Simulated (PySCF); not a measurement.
# C3H11AlS2: runs on many settings, part 2 of 2

PySCF 2.14.0. Atoms count from 0. The steps go on from the part before.

## 6. Indirect couplings: WP04/pcseg-1 in benzene

Job settings and geometry (Å):

```
{"job": {"kind": "j", "xc": "WP04", "basis": "pcseg-1", "solvent": "benzene"}, "charge": 0, "multiplicity": 1}
C      2.970686     0.163913    -0.826766
S      1.274686    -0.502755    -0.861166
Al     0.799584     0.416734     1.102893
S     -1.653148     0.383612     1.252298
C     -2.031790     0.891940    -0.450643
C     -1.742554    -1.419367     1.071835
H      3.662135    -0.642466    -0.600463
H      3.056961     0.950083    -0.076464
H      3.185602     0.568484    -1.811235
H      1.011577     1.954358     1.119424
H      1.047412    -0.464371     2.353795
H     -1.834835     1.958229    -0.513670
H     -3.080937     0.694812    -0.648774
H     -1.391514     0.354205    -1.147210
H     -2.724884    -1.683910     0.693068
H     -0.957643    -1.767238     0.398201
H     -1.598336    -1.844232     2.061037
```

With the program's defaults for keys left out, this is: WP04/pcseg-1 indirect spin-spin coupling, non-relativistic, IEF-PCM benzene.

Standard output:

```text
coarse grid: 14952 points
cycle   1  E = -1173.6117666702  dE =  1.151e-01  |g| = 4.986e-01  |ddm| = 4.101e+00
cycle   2  E = -1173.5964259298  dE =  1.534e-02  |g| = 5.638e-01  |ddm| = 1.402e+00
cycle   3  E = -1173.6888650211  dE = -9.244e-02  |g| = 6.400e-02  |ddm| = 7.232e-01
cycle   4  E = -1173.6900996631  dE = -1.235e-03  |g| = 1.940e-02  |ddm| = 1.207e-01
cycle   5  E = -1173.6902130177  dE = -1.134e-04  |g| = 5.795e-03  |ddm| = 3.785e-02
cycle   6  E = -1173.6902236202  dE = -1.060e-05  |g| = 1.341e-03  |ddm| = 9.781e-03
cycle   7  E = -1173.6902241353  dE = -5.150e-07  |g| = 3.902e-04  |ddm| = 2.082e-03
final grid: 128104 points
cycle   8  E = -1173.7411569326  dE = -4.656e-05  |g| = 8.571e-03  |ddm| = 3.134e-02
cycle   9  E = -1173.7411404397  dE =  1.649e-05  |g| = 1.164e-02  |ddm| = 1.687e-02
cycle  10  E = -1173.7411762780  dE = -3.584e-05  |g| = 6.975e-04  |ddm| = 1.048e-02
cycle  11  E = -1173.7411764402  dE = -1.622e-07  |g| = 1.676e-04  |ddm| = 1.320e-03
cycle  12  E = -1173.7411764476  dE = -7.337e-09  |g| = 5.627e-05  |ddm| = 2.442e-04
cycle  13  E = -1173.7411764484  dE = -7.890e-10  |g| = 1.964e-05  |ddm| = 7.389e-05
converged SCF energy = -1173.7411764484

Indirect spin-spin couplings (Hz)
  i      j    bonds     total        FC       PSO       DSO        SD
  0 C    1 S    1     -6.934    -9.679     2.711     0.034         -
  0 C    2 Al   2     -0.924    -1.026     0.075     0.027         -
  0 C    3 S    3      0.372     0.394    -0.007    -0.015         -
  0 C    4 C    4      0.168     0.194     0.006    -0.032         -
  0 C    5 C    4      0.227     0.252     0.019    -0.045         -
  0 C    6 H    1    154.953   153.773     0.512     0.669         -
  0 C    7 H    1    149.388   148.078     0.571     0.739         -
  0 C    8 H    1    156.047   154.875     0.505     0.666         -
  0 C    9 H    3      4.628     4.571    -0.019     0.076         -
  0 C   10 H    3     -0.285    -0.224     0.036    -0.096         -
  0 C   12 H    5     -0.156    -0.034     0.103    -0.225         -
  0 C   13 H    5     -0.181    -0.059    -0.030    -0.091         -
  0 C   14 H    5     -0.178    -0.043     0.096    -0.231         -
  0 C   15 H    5     -0.262    -0.097    -0.028    -0.136         -
  1 S    4 C    3      1.752     1.822    -0.080     0.010         -
  1 S    5 C    3      1.276     1.288    -0.020     0.008         -
  1 S    6 H    2      1.511     1.107     0.451    -0.047         -
  1 S    7 H    2      0.061    -0.512     0.619    -0.046         -
  1 S    8 H    2      2.266     1.826     0.483    -0.043         -
  1 S    9 H    2      2.203     2.340    -0.094    -0.043         -
  1 S   10 H    2      3.406     3.539    -0.086    -0.048         -
  1 S   12 H    4      0.215     0.179     0.079    -0.044         -
  1 S   13 H    4     -0.383    -0.646     0.123     0.140         -
  1 S   15 H    4     -0.241    -0.580     0.201     0.138         -
  2 Al   4 C    2     -0.346    -0.283    -0.081     0.017         -
  2 Al   5 C    2     -0.238    -0.222    -0.046     0.030         -
  2 Al   6 H    3      1.386     1.483     0.031    -0.128         -
  2 Al   7 H    3      7.276     7.105    -0.214     0.386         -
  2 Al   8 H    3      4.125     4.236     0.168    -0.279         -
  2 Al   9 H    1    302.745   303.655    -1.321     0.411         -
  2 Al  10 H    1    300.911   301.842    -1.339     0.408         -
  2 Al  11 H    3      0.050     0.083    -0.090     0.057         -
  2 Al  12 H    3      2.096     2.275     0.136    -0.316         -
  2 Al  13 H    3      0.770     0.741    -0.173     0.202         -
  2 Al  14 H    3      2.036     2.199     0.137    -0.300         -
  2 Al  15 H    3      1.389     1.311    -0.243     0.321         -
  2 Al  16 H    3     -0.012     0.006    -0.044     0.025         -
  3 S    4 C    1     -6.490    -7.551     1.022     0.039         -
  3 S    5 C    1     -6.281    -7.503     1.183     0.039         -
  3 S    9 H    2      4.728     4.716    -0.004     0.015         -
  3 S   10 H    2      4.943     4.911     0.012     0.019         -
  3 S   11 H    2      3.724     3.339     0.409    -0.024         -
  3 S   12 H    2      0.360     0.399    -0.002    -0.037         -
  3 S   13 H    2     -0.592    -0.631     0.062    -0.024         -
  3 S   14 H    2     -0.130    -0.196     0.102    -0.037         -
  3 S   15 H    2     -0.653    -0.591    -0.038    -0.024         -
  3 S   16 H    2      4.059     3.645     0.439    -0.025         -
  4 C    5 C    2     -0.507    -0.498    -0.014     0.006         -
  4 C    6 H    5      0.411     0.523     0.094    -0.206         -
  4 C    9 H    3      0.202     0.153    -0.001     0.051         -
  4 C   10 H    3      1.454     1.680     0.074    -0.300         -
  4 C   11 H    1    154.953   153.855     0.377     0.721         -
  4 C   12 H    1    155.641   154.540     0.390     0.710         -
  4 C   13 H    1    159.849   158.773     0.282     0.794         -
  4 C   14 H    3      1.770     1.638     0.036     0.097         -
  4 C   15 H    3      1.199     1.070     0.051     0.078         -
  4 C   16 H    3      6.991     7.221     0.234    -0.464         -
  5 C    7 H    5     -0.164    -0.045     0.049    -0.168         -
  5 C    9 H    3      2.008     2.244     0.068    -0.304         -
  5 C   10 H    3      1.913     1.778    -0.027     0.163         -
  5 C   11 H    3      6.989     7.215     0.233    -0.459         -
  5 C   12 H    3      0.751     0.672     0.077     0.002         -
  5 C   13 H    3      2.298     2.117     0.011     0.170         -
  5 C   14 H    1    155.495   154.385     0.387     0.723         -
  5 C   15 H    1    159.196   158.066     0.322     0.808         -
  5 C   16 H    1    155.407   154.307     0.382     0.719         -
  6 H    7 H    2    -11.087   -10.881     2.285    -2.492         -
  6 H    8 H    2    -11.157   -10.830     2.361    -2.687         -
  6 H    9 H    4     -0.716    -0.347     0.513    -0.882         -
  6 H   11 H    6     -0.423    -0.018     0.399    -0.803         -
  6 H   12 H    6     -0.414     0.038     0.487    -0.939         -
  6 H   13 H    6     -0.605    -0.114     0.282    -0.772         -
  6 H   14 H    6     -0.352     0.024     0.383    -0.759         -
  6 H   15 H    6     -0.226     0.018    -0.037    -0.207         -
  6 H   16 H    6     -0.247     0.001     0.192    -0.440         -
  7 H    8 H    2    -12.749   -12.528     2.268    -2.489         -
  7 H   12 H    6     -0.417    -0.007     0.414    -0.823         -
  7 H   13 H    6     -0.254     0.009    -0.001    -0.262         -
  7 H   14 H    6     -0.494    -0.003     0.423    -0.913         -
  7 H   15 H    6     -0.442     0.015     0.099    -0.556         -
  7 H   16 H    6     -0.398     0.000     0.229    -0.627         -
  8 H   10 H    4     -1.144    -0.446     0.622    -1.321         -
  8 H   12 H    6     -0.288     0.022     0.362    -0.672         -
  8 H   14 H    6     -0.415    -0.006     0.403    -0.812         -
  8 H   15 H    6     -0.545    -0.069     0.224    -0.699         -
  8 H   16 H    6     -0.465    -0.013     0.431    -0.883         -
  9 H   10 H    2     14.366    15.945     0.281    -1.860         -
  9 H   11 H    4      0.625     0.050    -0.456     1.031         -
  9 H   12 H    4     -0.692    -0.256     0.592    -1.028         -
  9 H   14 H    4      1.262     2.064     0.581    -1.383         -
  9 H   15 H    4     -0.657     0.243     0.194    -1.094         -
  9 H   16 H    4     -0.865    -0.092     0.336    -1.109         -
 10 H   11 H    4     -0.875    -0.060     0.362    -1.177         -
 10 H   12 H    4      0.754     1.514     0.583    -1.342         -
 10 H   13 H    4     -0.749    -0.026     0.197    -0.919         -
 10 H   14 H    4     -0.161     0.202     0.679    -1.042         -
 10 H   15 H    4      0.408    -0.082    -0.362     0.852         -
 10 H   16 H    4      0.849     0.090    -0.506     1.265         -
 11 H   12 H    2    -13.093   -12.804     2.270    -2.559         -
 11 H   13 H    2    -13.542   -13.440     2.132    -2.234         -
 11 H   14 H    4     -1.112    -0.514     0.905    -1.503         -
 11 H   15 H    4     -1.058    -0.545     0.776    -1.288         -
 11 H   16 H    4      1.296     2.219     1.056    -1.980         -
 12 H   13 H    2    -10.216   -10.005     2.213    -2.424         -
 12 H   14 H    4      0.861     0.261    -0.680     1.280         -
 12 H   16 H    4     -1.119    -0.522     0.836    -1.432         -
 13 H   15 H    4      1.271     0.315    -0.946     1.902         -
 13 H   16 H    4     -1.105    -0.576     0.863    -1.392         -
 14 H   15 H    2    -10.487   -10.321     2.174    -2.340         -
 14 H   16 H    2    -13.613   -13.317     2.255    -2.550         -
 15 H   16 H    2    -12.911   -12.817     2.140    -2.234         -
```

Wall time 17 s (1 thread of AMD EPYC 9R14, shared host); peak memory 0.88 GiB.

The basis is not made for couplings: without tight functions at the nuclei these values are rough.

Couplings of 1 Hz or more over one to four bonds, nine at most for each number, with means over like pairs (isotopes 27Al, 13C, 1H, 33S):

```
   pair  bonds  J (Hz)  Fermi contact (Hz)
 Al2–H9      1   301.8               302.7
 C4–H11      1   156.8               155.7
  C0–H6      1   153.5               152.2
  C0–S1      1    -6.9                -9.7
  S3–C4      1    -6.4                -7.5
 H9–H10      2    14.4                15.9
H11–H12      2   -12.3               -12.1
  H6–H7      2   -11.7               -11.4
  S3–H9      2     4.8                 4.8
  S1–H9      2     2.8                 2.9
  S1–H6      2     1.3                 0.8
 S3–H11      2     1.1                 1.0
 Al2–H6      3     4.3                 4.3
 C4–H14      3     3.3                 3.3
  C0–H9      3     2.2                 2.2
  S1–C4      3     1.5                 1.6
  C4–H9      3     1.4                 1.5
Al2–H11      3     1.1                 1.1
```

Means hide unlike values in this fixed geometry: S3–H11 from -0.7 to 4.1 Hz; Al2–H6 from 1.4 to 7.3 Hz; C4–H14 from 0.8 to 7.0 Hz. They hold only if the pairs exchange fast.

The spin-dipole term was not solved, so all couplings lack that part.

The response was solved for the nuclei of C, H alone, so couplings that need other nuclei can be missing.

Quadrupole couplings from the field gradients of the same density:

```
atom  isotope  eQq/h (MHz)     η
  S3      33S         39.1  0.70
  S1      33S        -38.4  0.71
 Al2     27Al         24.8  0.73
```

Shifts (PBE0/pcSseg-1, unscaled) and these couplings together give the proton spectrum at 600 MHz below. Couplings to quadrupolar nuclei are left out.

¹H NMR δ 4.31 (br, 2H), 2.38 (s, 6H), 2.16 (s, 3H).

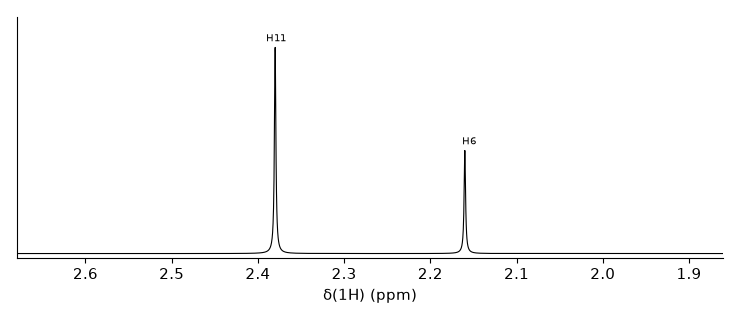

Simulated proton spectrum at 600 MHz, by exact diagonalisation of each spin system; lines 1.2 Hz wide, exchangeable protons uncoupled, protons on B, Al or Ga left out.

## 7. Run by run: electronic excitations

Excitations and ground-state properties, with basis size and wall time:

```
            run  lowest singlet (eV)  brightest (eV)      f  gap (eV)  α (Å³)  μ (D)  functions  time
 PBE0/def2-SVPD                 4.95            5.32  0.013      6.05   16.28   3.42        226  23 s
LDA/aug-cc-pVDZ                 3.91            6.24  0.027      3.90   17.59   3.29        249  50 s
```

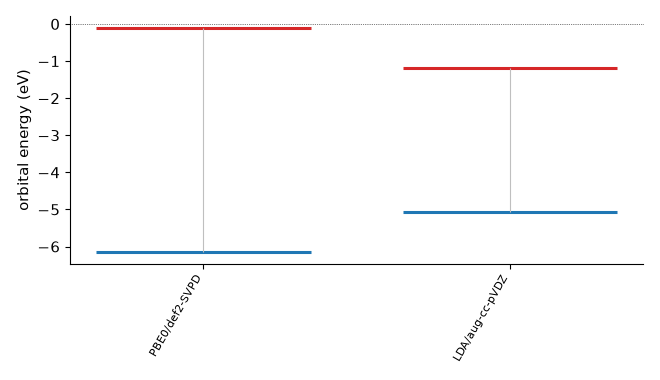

HOMO (blue) and LUMO (red) run by run.

## 8. What came out

The summary covers parts 1 to 2.

| quantity | value |
| --- | --- |
| ¹³C shifts against TMS (PBE0/pcSseg-1, means over atoms taken as alike) | 23.8, 8.0 ppm |
| ¹H shifts against TMS (PBE0/pcSseg-1, means over atoms taken as alike) | 4.31, 2.38, 2.16 ppm |
| ³³S shifts against CS2 (PBE0/pcSseg-1) | -100, -289 ppm |
| ²⁷Al shifts against AlH4- (PBE0/pcSseg-1) | 77.8 ppm |
| lowest singlet (PBE0/def2-SVPD) | 4.95 eV (251 nm), f = 0.002 |
| brightest single state of those computed | state 3, 5.32 eV, f = 0.013 |
| lowest triplet | 4.66 eV |
| largest coupling of the table (WP04/pcseg-1) | ¹J(Al,H) Al2–H9, 301.8 Hz (mean over like pairs) |
| range of the lowest singlet | 3.91 to 4.95 eV |
| property runs in this session | 5, of which 0 failed and 1 gave unsound results |

**Reading.** Single values in the summary come from the first sound run of each kind (PBE0/pcSseg-1; PBE0/def2-SVPD; WP04/pcseg-1), which need not be the best level. The first singlet state (HOMO→LUMO+1 0.46, HOMO→LUMO 0.36) lies at 4.95 eV and is weak; of the 6 states computed, the strongest absorption comes from state 3 at 5.32 eV. The lowest triplet lies 0.29 eV below the lowest singlet (triplets in Tamm-Dancoff, singlets in full TDDFT). Of the pairs tabulated at WP04/pcseg-1, Al2–H9 (mean over like pairs) couples most strongly (301.8 Hz; Fermi contact 302.7 Hz). Couplings across rotatable bonds belong to this one conformer; where others are populated, the observed values are averages. The lowest singlet runs from 3.91 eV (LDA/aug-cc-pVDZ) to 4.95 eV (PBE0/def2-SVPD), while the orbital gap spans 3.90 to 6.05 eV. The lowest state need not be the same one in every run. The runs solved for a few states only, so the brightest column depends on that window. Couplings from bases without tight functions are rough.
